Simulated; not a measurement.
**Molecular dynamics of C3H4Al (charge +1) (part 1 of 3)**

System: C3H4Al, charge +1.
Method: UKS r2SCAN-D4/def2-SVP.

It belongs to a series of runs on one base structure; here: dynamics from the highest image of the converged band.

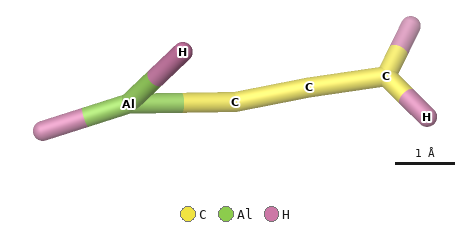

**Figure 1.** The structure as given in the input (stick view, seen at a tilt). Sticks mark near contacts. Bond lengths as drawn: Al–C 1.87 Å, Al–H 1.55 to 1.65 Å, C–C 1.28 to 1.33 Å and C–H 1.10 Å.

Key numbers:

- outcome: finished
- mean temperature over the second half: 1202 K
- trajectory: 200 steps, 100 fs
- ensemble: nve
- temperature in the input: 100.0 K
- time step: 0.5 fs
- potential energy (last step): −9755.5370 eV
- mean-field energy (last step): −9755.5062 eV
- largest force (length of the vector) (last step): 4.367 eV/Å
- hardware: 2 threads of AMD EPYC (Zen 3), 16 GiB of memory available, shared host
- wall time: 9.4 min (CPU time 18 min)
- peak memory: 0.23 GiB

Remarks:

So short a trajectory is not equilibrated.

Input file:
```yaml
crystal:
  periodic: [false, false, false]
  atoms:
    - { symbol: C, position_ang: [-0.142219, 2.044578, 0.352192] }
    - { symbol: C, position_ang: [0.028792, 0.77222, 0.024334] }
    - { symbol: C, position_ang: [0.258671, -0.418998, -0.375059] }
    - { symbol: Al, position_ang: [0.245279, -2.284029, -0.507414] }
    - { symbol: H, position_ang: [-0.964278, 2.632581, -0.079035] }
    - { symbol: H, position_ang: [0.537041, 2.541293, 1.058844] }
    - { symbol: H, position_ang: [0.699548, -3.589873, -1.211845] }
    - { symbol: H, position_ang: [-0.662834, -1.697772, 0.737982] }
total_charge: 1
magnetization:
  spin_polarized: true
basis:
  gaussian: { orbitals: def2-SVP }
hamiltonian:
  xc: r2scan
  dispersion: d4
md:
  timestep: 0.5
  n_steps: 200
  ensemble: nve
  temperature: 100.0
  initial_velocities: maxwell_boltzmann
  seed: 7719
```

Command:
```bash
dft run input.yaml --threads 2 --pin off --max-ram 3072MiB --backend cpu --events-out ev --progress --plain --runs-dir out
```

What the program printed:
```
Engine: dft, x86_64-unknown-linux-gnu
Functional definition: r2SCAN
  parameter k0 = 0.174
  parameter k1 = 0.065
  parameter a1 = 4.9479
  exchange = r2scan_x(k0 = k0, k1 = k1, a1 = a1)
  correlation = r2scan_c
899 factors; their error is unknown
mean field evaluation 1: about -9731.8827 eV, gradient 5.5e1 eV
mean field evaluation 2: about -9509.6654 eV, gradient 1.5e2 eV
mean field evaluation 4: about -9751.4173 eV, gradient 2.3e1 eV
mean field evaluation 8: about -9754.5246 eV, gradient 2.3e-1 eV
mean field evaluation 16: about -9754.4882 eV, gradient 1.9e-4 eV
mean field -9754.48823445 eV, -358.4708307865 hartree, gradient 3.5e-5 eV, S^2 0.000000; 1 other end points of the search recorded, 0 dependent functions left out
the calculation of the forces begins
reference -9754.48824770 eV, -358.4708312734 hartree; 17, 17 occupied and 63, 63 virtual orbitals, 899 factors
md step     0: t =     0.00 fs  T =   100.0 K  F+E_penalty+E_count = -9754.51548678 eV  E_kin = 0.077556 eV  conserved = -9754.43793079 eV  (48 SCF iters)
these checks for a lower state are left out or cut short: starts, cluster_reference, orbital_swaps, neighbouring_geometries, increment
899 factors; their error is unknown
mean field -9754.48693105 eV, -358.4707828874 hartree, gradient 1.1e-5 eV, S^2 0.000000; 0 other end points of the search recorded, 0 dependent functions left out
the calculation of the forces begins
reference -9754.48694430 eV, -358.4707833744 hartree; 17, 17 occupied and 63, 63 virtual orbitals, 899 factors
md step     1: t =     0.50 fs  T =    98.4 K  F+E_penalty+E_count = -9754.51419297 eV  E_kin = 0.076283 eV  conserved = -9754.43791008 eV  (43 SCF iters)
[... from here on the SCF iterations and repeated set-up lines of each step are left out, up to the last step ...]
md step     2: t =     1.00 fs  T =    93.8 K  F+E_penalty+E_count = -9754.51063276 eV  E_kin = 0.072775 eV  conserved = -9754.43785796 eV  (43 SCF iters)
md step     3: t =     1.50 fs  T =    87.5 K  F+E_penalty+E_count = -9754.50561687 eV  E_kin = 0.067827 eV  conserved = -9754.43778995 eV  (44 SCF iters)
md step     4: t =     2.00 fs  T =    80.6 K  F+E_penalty+E_count = -9754.50020506 eV  E_kin = 0.062479 eV  conserved = -9754.43772638 eV  (43 SCF iters)
md step     5: t =     2.50 fs  T =    74.4 K  F+E_penalty+E_count = -9754.49539004 eV  E_kin = 0.057705 eV  conserved = -9754.43768502 eV  (44 SCF iters)
md step     6: t =     3.00 fs  T =    69.8 K  F+E_penalty+E_count = -9754.49182044 eV  E_kin = 0.054146 eV  conserved = -9754.43767490 eV  (42 SCF iters)
md step     7: t =     3.50 fs  T =    67.0 K  F+E_penalty+E_count = -9754.48965930 eV  E_kin = 0.051966 eV  conserved = -9754.43769355 eV  (43 SCF iters)
md step     8: t =     4.00 fs  T =    65.6 K  F+E_penalty+E_count = -9754.48862060 eV  E_kin = 0.050892 eV  conserved = -9754.43772896 eV  (46 SCF iters)
md step     9: t =     4.50 fs  T =    65.0 K  F+E_penalty+E_count = -9754.48815465 eV  E_kin = 0.050390 eV  conserved = -9754.43776498 eV  (43 SCF iters)
md step    10: t =     5.00 fs  T =    64.4 K  F+E_penalty+E_count = -9754.48769926 eV  E_kin = 0.049912 eV  conserved = -9754.43778757 eV  (44 SCF iters)
md step    11: t =     5.50 fs  T =    63.3 K  F+E_penalty+E_count = -9754.48689949 eV  E_kin = 0.049110 eV  conserved = -9754.43778957 eV  (43 SCF iters)
md step    12: t =     6.00 fs  T =    61.8 K  F+E_penalty+E_count = -9754.48572135 eV  E_kin = 0.047949 eV  conserved = -9754.43777245 eV  (43 SCF iters)
md step    13: t =     6.50 fs  T =    60.2 K  F+E_penalty+E_count = -9754.48442966 eV  E_kin = 0.046684 eV  conserved = -9754.43774529 eV  (43 SCF iters)
md step    14: t =     7.00 fs  T =    59.0 K  F+E_penalty+E_count = -9754.48344599 eV  E_kin = 0.045725 eV  conserved = -9754.43772132 eV  (41 SCF iters)
md step    15: t =     7.50 fs  T =    58.6 K  F+E_penalty+E_count = -9754.48314162 eV  E_kin = 0.045428 eV  conserved = -9754.43771321 eV  (41 SCF iters)
md step    16: t =     8.00 fs  T =    59.2 K  F+E_penalty+E_count = -9754.48364162 eV  E_kin = 0.045914 eV  conserved = -9754.43772762 eV  (41 SCF iters)
md step    17: t =     8.50 fs  T =    60.5 K  F+E_penalty+E_count = -9754.48471830 eV  E_kin = 0.046955 eV  conserved = -9754.43776303 eV  (43 SCF iters)
md step    18: t =     9.00 fs  T =    61.9 K  F+E_penalty+E_count = -9754.48581805 eV  E_kin = 0.048009 eV  conserved = -9754.43780894 eV  (42 SCF iters)
md step    19: t =     9.50 fs  T =    62.4 K  F+E_penalty+E_count = -9754.48622382 eV  E_kin = 0.048374 eV  conserved = -9754.43785023 eV  (42 SCF iters)
md step    20: t =    10.00 fs  T =    61.2 K  F+E_penalty+E_count = -9754.48529694 eV  E_kin = 0.047426 eV  conserved = -9754.43787134 eV  (42 SCF iters)
md step    21: t =    10.50 fs  T =    57.8 K  F+E_penalty+E_count = -9754.48271782 eV  E_kin = 0.044855 eV  conserved = -9754.43786259 eV  (42 SCF iters)
md step    22: t =    11.00 fs  T =    52.6 K  F+E_penalty+E_count = -9754.47863503 eV  E_kin = 0.040811 eV  conserved = -9754.43782398 eV  (48 SCF iters)
md step    23: t =    11.50 fs  T =    46.3 K  F+E_penalty+E_count = -9754.47366327 eV  E_kin = 0.035897 eV  conserved = -9754.43776598 eV  (42 SCF iters)
md step    24: t =    12.00 fs  T =    40.0 K  F+E_penalty+E_count = -9754.46871827 eV  E_kin = 0.031012 eV  conserved = -9754.43770642 eV  (36 SCF iters)
md step    25: t =    12.50 fs  T =    34.9 K  F+E_penalty+E_count = -9754.46473678 eV  E_kin = 0.027072 eV  conserved = -9754.43766449 eV  (34 SCF iters)
md step    26: t =    13.00 fs  T =    31.9 K  F+E_penalty+E_count = -9754.46237750 eV  E_kin = 0.024724 eV  conserved = -9754.43765343 eV  (33 SCF iters)
md step    27: t =    13.50 fs  T =    31.1 K  F+E_penalty+E_count = -9754.46181527 eV  E_kin = 0.024140 eV  conserved = -9754.43767538 eV  (34 SCF iters)
md step    28: t =    14.00 fs  T =    32.2 K  F+E_penalty+E_count = -9754.46270777 eV  E_kin = 0.024987 eV  conserved = -9754.43772076 eV  (34 SCF iters)
md step    29: t =    14.50 fs  T =    34.3 K  F+E_penalty+E_count = -9754.46434476 eV  E_kin = 0.026572 eV  conserved = -9754.43777251 eV  (34 SCF iters)
md step    30: t =    15.00 fs  T =    36.2 K  F+E_penalty+E_count = -9754.46591580 eV  E_kin = 0.028104 eV  conserved = -9754.43781215 eV  (36 SCF iters)
md step    31: t =    15.50 fs  T =    37.4 K  F+E_penalty+E_count = -9754.46679551 eV  E_kin = 0.028968 eV  conserved = -9754.43782721 eV  (36 SCF iters)
md step    32: t =    16.00 fs  T =    37.3 K  F+E_penalty+E_count = -9754.46674333 eV  E_kin = 0.028929 eV  conserved = -9754.43781403 eV  (36 SCF iters)
md step    33: t =    16.50 fs  T =    36.3 K  F+E_penalty+E_count = -9754.46596108 eV  E_kin = 0.028182 eV  conserved = -9754.43777880 eV  (36 SCF iters)
md step    34: t =    17.00 fs  T =    35.2 K  F+E_penalty+E_count = -9754.46499711 eV  E_kin = 0.027262 eV  conserved = -9754.43773488 eV  (35 SCF iters)
md step    35: t =    17.50 fs  T =    34.6 K  F+E_penalty+E_count = -9754.46453670 eV  E_kin = 0.026838 eV  conserved = -9754.43769826 eV  (35 SCF iters)
md step    36: t =    18.00 fs  T =    35.4 K  F+E_penalty+E_count = -9754.46515097 eV  E_kin = 0.027469 eV  conserved = -9754.43768217 eV  (35 SCF iters)
md step    37: t =    18.50 fs  T =    37.9 K  F+E_penalty+E_count = -9754.46709013 eV  E_kin = 0.029398 eV  conserved = -9754.43769228 eV  (35 SCF iters)
md step    38: t =    19.00 fs  T =    41.9 K  F+E_penalty+E_count = -9754.47019419 eV  E_kin = 0.032469 eV  conserved = -9754.43772482 eV  (35 SCF iters)
md step    39: t =    19.50 fs  T =    46.7 K  F+E_penalty+E_count = -9754.47395276 eV  E_kin = 0.036185 eV  conserved = -9754.43776779 eV  (34 SCF iters)
md step    40: t =    20.00 fs  T =    51.4 K  F+E_penalty+E_count = -9754.47769353 eV  E_kin = 0.039888 eV  conserved = -9754.43780528 eV  (35 SCF iters)
md step    41: t =    20.50 fs  T =    55.5 K  F+E_penalty+E_count = -9754.48083134 eV  E_kin = 0.043008 eV  conserved = -9754.43782314 eV  (34 SCF iters)
md step    42: t =    21.00 fs  T =    58.4 K  F+E_penalty+E_count = -9754.48308884 eV  E_kin = 0.045275 eV  conserved = -9754.43781423 eV  (35 SCF iters)
md step    43: t =    21.50 fs  T =    60.4 K  F+E_penalty+E_count = -9754.48460780 eV  E_kin = 0.046827 eV  conserved = -9754.43778120 eV  (36 SCF iters)
md step    44: t =    22.00 fs  T =    62.1 K  F+E_penalty+E_count = -9754.48590764 eV  E_kin = 0.048172 eV  conserved = -9754.43773584 eV  (35 SCF iters)
md step    45: t =    22.50 fs  T =    64.5 K  F+E_penalty+E_count = -9754.48770050 eV  E_kin = 0.050006 eV  conserved = -9754.43769472 eV  (35 SCF iters)
md step    46: t =    23.00 fs  T =    68.3 K  F+E_penalty+E_count = -9754.49063049 eV  E_kin = 0.052957 eV  conserved = -9754.43767307 eV  (35 SCF iters)
md step    47: t =    23.50 fs  T =    74.0 K  F+E_penalty+E_count = -9754.49503836 eV  E_kin = 0.057360 eV  conserved = -9754.43767798 eV  (35 SCF iters)
md step    48: t =    24.00 fs  T =    81.4 K  F+E_penalty+E_count = -9754.50085137 eV  E_kin = 0.063146 eV  conserved = -9754.43770541 eV  (41 SCF iters)
md step    49: t =    24.50 fs  T =    90.1 K  F+E_penalty+E_count = -9754.50764514 eV  E_kin = 0.069903 eV  conserved = -9754.43774170 eV  (48 SCF iters)
md step    50: t =    25.00 fs  T =    99.4 K  F+E_penalty+E_count = -9754.51485222 eV  E_kin = 0.077082 eV  conserved = -9754.43776981 eV  (42 SCF iters)
md step    51: t =    25.50 fs  T =   108.6 K  F+E_penalty+E_count = -9754.52203002 eV  E_kin = 0.084254 eV  conserved = -9754.43777571 eV  (42 SCF iters)
md step    52: t =    26.00 fs  T =   117.8 K  F+E_penalty+E_count = -9754.52908475 eV  E_kin = 0.091332 eV  conserved = -9754.43775268 eV  (40 SCF iters)
md step    53: t =    26.50 fs  T =   127.2 K  F+E_penalty+E_count = -9754.53637500 eV  E_kin = 0.098671 eV  conserved = -9754.43770404 eV  (41 SCF iters)
md step    54: t =    27.00 fs  T =   138.0 K  F+E_penalty+E_count = -9754.54466135 eV  E_kin = 0.107020 eV  conserved = -9754.43764097 eV  (41 SCF iters)
md step    55: t =    27.50 fs  T =   151.3 K  F+E_penalty+E_count = -9754.55492635 eV  E_kin = 0.117346 eV  conserved = -9754.43758025 eV  (39 SCF iters)
md step    56: t =    28.00 fs  T =   168.4 K  F+E_penalty+E_count = -9754.56811841 eV  E_kin = 0.130581 eV  conserved = -9754.43753739 eV  (39 SCF iters)
md step    57: t =    28.50 fs  T =   190.0 K  F+E_penalty+E_count = -9754.58490661 eV  E_kin = 0.147384 eV  conserved = -9754.43752260 eV  (39 SCF iters)
md step    58: t =    29.00 fs  T =   216.6 K  F+E_penalty+E_count = -9754.60552267 eV  E_kin = 0.167986 eV  conserved = -9754.43753699 eV  (39 SCF iters)
md step    59: t =    29.50 fs  T =   247.8 K  F+E_penalty+E_count = -9754.62974557 eV  E_kin = 0.192173 eV  conserved = -9754.43757294 eV  (38 SCF iters)
md step    60: t =    30.00 fs  T =   282.9 K  F+E_penalty+E_count = -9754.65702936 eV  E_kin = 0.219412 eV  conserved = -9754.43761688 eV  (38 SCF iters)
md step    61: t =    30.50 fs  T =   321.1 K  F+E_penalty+E_count = -9754.68672384 eV  E_kin = 0.249068 eV  conserved = -9754.43765563 eV  (39 SCF iters)
md step    62: t =    31.00 fs  T =   361.8 K  F+E_penalty+E_count = -9754.71829565 eV  E_kin = 0.280614 eV  conserved = -9754.43768180 eV  (39 SCF iters)
md step    63: t =    31.50 fs  T =   404.6 K  F+E_penalty+E_count = -9754.75146360 eV  E_kin = 0.313767 eV  conserved = -9754.43769634 eV  (38 SCF iters)
md step    64: t =    32.00 fs  T =   449.3 K  F+E_penalty+E_count = -9754.78616512 eV  E_kin = 0.348437 eV  conserved = -9754.43772766 eV  (39 SCF iters)
md step    65: t =    32.50 fs  T =   495.6 K  F+E_penalty+E_count = -9754.82219543 eV  E_kin = 0.384381 eV  conserved = -9754.43781448 eV  (38 SCF iters)
md step    66: t =    33.00 fs  T =   542.4 K  F+E_penalty+E_count = -9754.85868317 eV  E_kin = 0.420697 eV  conserved = -9754.43798637 eV  (38 SCF iters)
md step    67: t =    33.50 fs  T =   587.2 K  F+E_penalty+E_count = -9754.89364420 eV  E_kin = 0.455380 eV  conserved = -9754.43826449 eV  (38 SCF iters)
md step    68: t =    34.00 fs  T =   625.5 K  F+E_penalty+E_count = -9754.92373819 eV  E_kin = 0.485107 eV  conserved = -9754.43863079 eV  (38 SCF iters)
md step    69: t =    34.50 fs  T =   651.9 K  F+E_penalty+E_count = -9754.94459470 eV  E_kin = 0.505591 eV  conserved = -9754.43900418 eV  (37 SCF iters)
md step    70: t =    35.00 fs  T =   661.2 K  F+E_penalty+E_count = -9754.95204944 eV  E_kin = 0.512815 eV  conserved = -9754.43923450 eV  (38 SCF iters)
md step    71: t =    35.50 fs  T =   651.4 K  F+E_penalty+E_count = -9754.94432984 eV  E_kin = 0.505193 eV  conserved = -9754.43913728 eV  (37 SCF iters)
md step    72: t =    36.00 fs  T =   626.5 K  F+E_penalty+E_count = -9754.92454337 eV  E_kin = 0.485926 eV  conserved = -9754.43861712 eV  (38 SCF iters)
md step    73: t =    36.50 fs  T =   598.2 K  F+E_penalty+E_count = -9754.90175469 eV  E_kin = 0.463942 eV  conserved = -9754.43781244 eV  (38 SCF iters)
md step    74: t =    37.00 fs  T =   582.2 K  F+E_penalty+E_count = -9754.88864013 eV  E_kin = 0.451511 eV  conserved = -9754.43712869 eV  (35 SCF iters)
md step    75: t =    37.50 fs  T =   591.2 K  F+E_penalty+E_count = -9754.89553420 eV  E_kin = 0.458533 eV  conserved = -9754.43700081 eV  (38 SCF iters)
md step    76: t =    38.00 fs  T =   627.6 K  F+E_penalty+E_count = -9754.92429239 eV  E_kin = 0.486754 eV  conserved = -9754.43753815 eV  (39 SCF iters)
md step    77: t =    38.50 fs  T =   681.3 K  F+E_penalty+E_count = -9754.96682831 eV  E_kin = 0.528409 eV  conserved = -9754.43841897 eV  (39 SCF iters)
md step    78: t =    39.00 fs  T =   735.6 K  F+E_penalty+E_count = -9755.00970756 eV  E_kin = 0.570541 eV  conserved = -9754.43916691 eV  (39 SCF iters)
md step    79: t =    39.50 fs  T =   775.6 K  F+E_penalty+E_count = -9755.04102830 eV  E_kin = 0.601526 eV  conserved = -9754.43950255 eV  (37 SCF iters)
md step    80: t =    40.00 fs  T =   793.4 K  F+E_penalty+E_count = -9755.05478332 eV  E_kin = 0.615364 eV  conserved = -9754.43941886 eV  (39 SCF iters)
md step    81: t =    40.50 fs  T =   789.5 K  F+E_penalty+E_count = -9755.05132737 eV  E_kin = 0.612270 eV  conserved = -9754.43905784 eV  (38 SCF iters)
md step    82: t =    41.00 fs  T =   769.7 K  F+E_penalty+E_count = -9755.03549665 eV  E_kin = 0.596920 eV  conserved = -9754.43857672 eV  (39 SCF iters)
md step    83: t =    41.50 fs  T =   742.9 K  F+E_penalty+E_count = -9755.01429109 eV  E_kin = 0.576201 eV  conserved = -9754.43808964 eV  (38 SCF iters)
md step    84: t =    42.00 fs  T =   718.7 K  F+E_penalty+E_count = -9754.99508170 eV  E_kin = 0.557419 eV  conserved = -9754.43766243 eV  (38 SCF iters)
md step    85: t =    42.50 fs  T =   705.5 K  F+E_penalty+E_count = -9754.98449550 eV  E_kin = 0.547165 eV  conserved = -9754.43733031 eV  (36 SCF iters)
md step    86: t =    43.00 fs  T =   710.0 K  F+E_penalty+E_count = -9754.98776599 eV  E_kin = 0.550652 eV  conserved = -9754.43711448 eV  (38 SCF iters)
md step    87: t =    43.50 fs  T =   736.6 K  F+E_penalty+E_count = -9755.00832603 eV  E_kin = 0.571297 eV  conserved = -9754.43702944 eV  (38 SCF iters)
md step    88: t =    44.00 fs  T =   787.1 K  F+E_penalty+E_count = -9755.04753550 eV  E_kin = 0.610452 eV  conserved = -9754.43708357 eV  (38 SCF iters)
md step    89: t =    44.50 fs  T =   860.3 K  F+E_penalty+E_count = -9755.10452566 eV  E_kin = 0.667245 eV  conserved = -9754.43728021 eV  (38 SCF iters)
md step    90: t =    45.00 fs  T =   952.3 K  F+E_penalty+E_count = -9755.17615863 eV  E_kin = 0.738541 eV  conserved = -9754.43761791 eV  (37 SCF iters)
md step    91: t =    45.50 fs  T =  1056.0 K  F+E_penalty+E_count = -9755.25709288 eV  E_kin = 0.819002 eV  conserved = -9754.43809104 eV  (38 SCF iters)
md step    92: t =    46.00 fs  T =  1162.1 K  F+E_penalty+E_count = -9755.33995299 eV  E_kin = 0.901269 eV  conserved = -9754.43868360 eV  (37 SCF iters)
```
